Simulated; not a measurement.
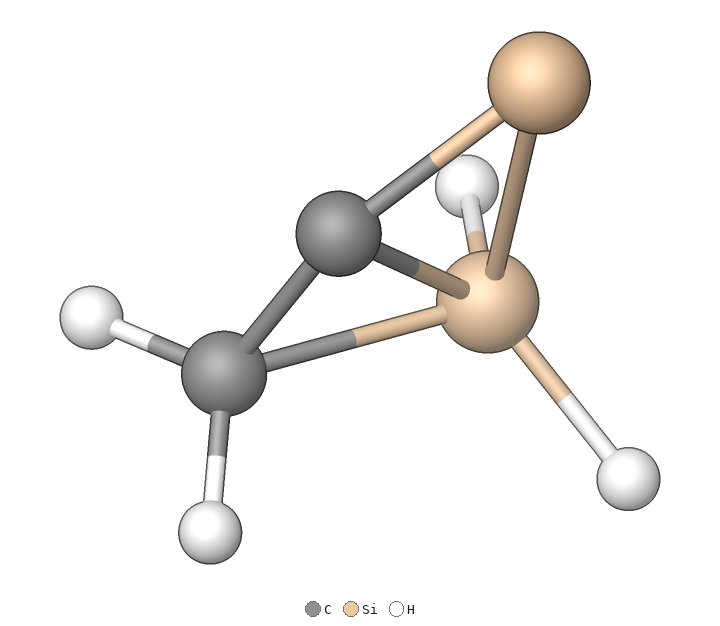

A ball-and-stick model of a molecule. Every bond is drawn as one stick, whatever its order.

Count the atoms of each element.

C₂H₄Si₂, 8 atoms: 2 carbon, 4 hydrogen and 2 silicon.

How many bonds of each kind are drawn?

3 C–Si, 2 Si–H, 2 C–H, 1 Si–Si, 1 C–C. Sticks follow a distance rule.

Give the symmetry (Schoenflies symbol).

Cs.

How many sets of symmetry-equivalent atoms are there?

6: 1 C, 1 Si, 1 Si, 1 C, 2 H, 2 H.

More results for the same structure follow; atom numbers are the same in all pictures, views and colours differ. The computed structure is the end point of a PBE0-D4/def2-TZVP optimisation. No frequency run is at hand to confirm it as a minimum.

## Shape

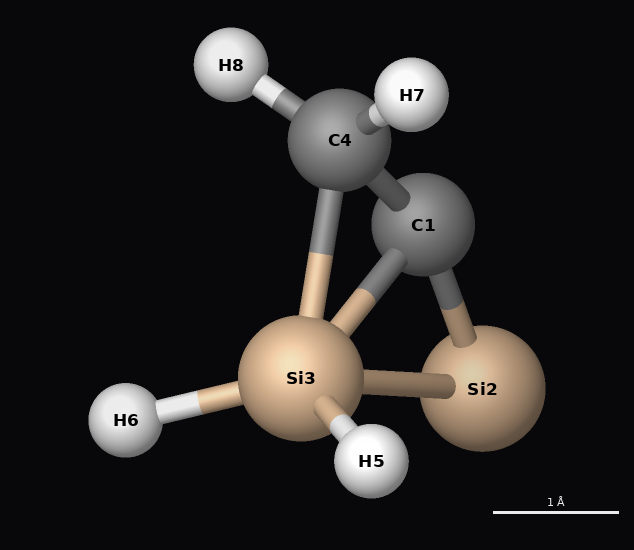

Atoms carry their numbers in the input. No frequency run is at hand to confirm it as a minimum.

Which bond is the longest?

Si2–Si3, 2.467 Å.

What is the dihedral angle Si2–Si3–C4–C1?

0° in size, that is syn (eclipsed).

## Dipole moment

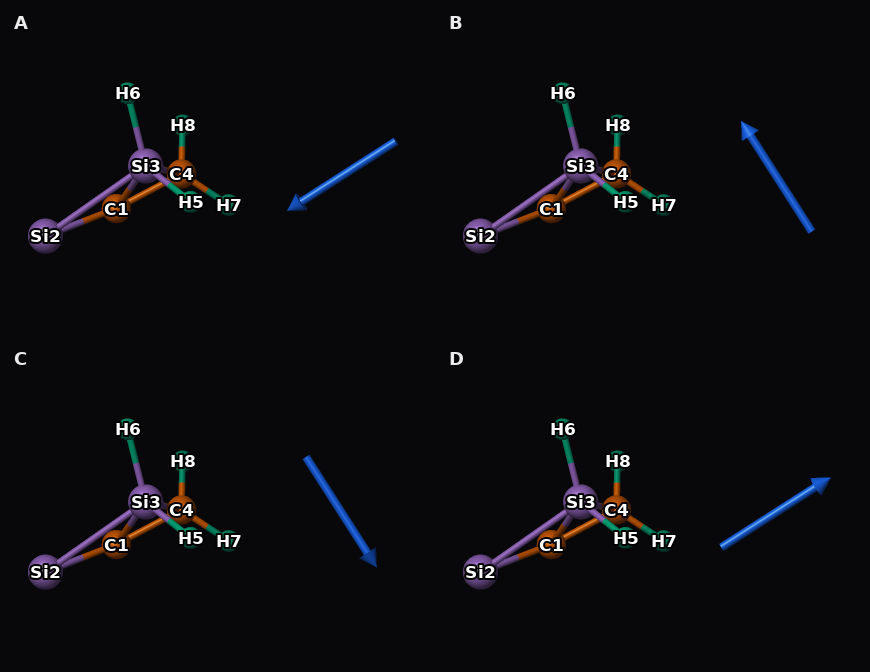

The same molecule four times, each with an arrow. No frequency run is at hand to confirm it as a minimum. Method: RKS PBE0-D4/def2-TZVP.

Which arrow points along the dipole moment, from the negative to the positive end?

D. The dipole moment is 1.46 D; it points from the side of Si2 to the side of H5, H6, H7, H8 (the outermost atoms at the two ends).

## Electronic properties

No frequency run is at hand to confirm it as a minimum. Level of theory: RKS PBE0-D4/def2-TZVPP.

Give the HOMO energy (Kohn–Sham orbital) at this level.

−6.77 eV.

Give the HOMO–LUMO gap at this level.

5.65 eV.

What is the dispersion correction?

−17.4 kJ/mol.

## Charges

The questions are on Mulliken charges. No frequency run is at hand to confirm it as a minimum. Level of theory: RKS PBE0-D4/def2-TZVP.

Which atom carries the highest charge (most positive or least negative)?

Si3 (0.15 e).

And the lowest?

C4 (−0.27 e).

List the Mulliken charges.

| atom | value (e) |
| --- | --- |
| C1 | −0.17 |
| Si2 | 0.00 |
| Si3 | 0.15 |
| C4 | −0.27 |
| H5 | 0.00 |
| H6 | 0.00 |
| H7 | 0.14 |
| H8 | 0.14 |

Mulliken values depend strongly on the basis set and can even reverse the polarity of a bond.

Wall times with 8 atoms in the input: PBE0-D4/def2-TZVPP, 2.9 s; PBE0-D4/def2-TZVP, 28 s. They ran on 2 threads of Arm Neoverse V2. Launch command: `dft run in.yaml --threads 2 --pin off --events-out ev --progress --plain --max-ram 4352MiB`. This isn't a like-for-like benchmark. The hosts were shared, and the program was a development build.
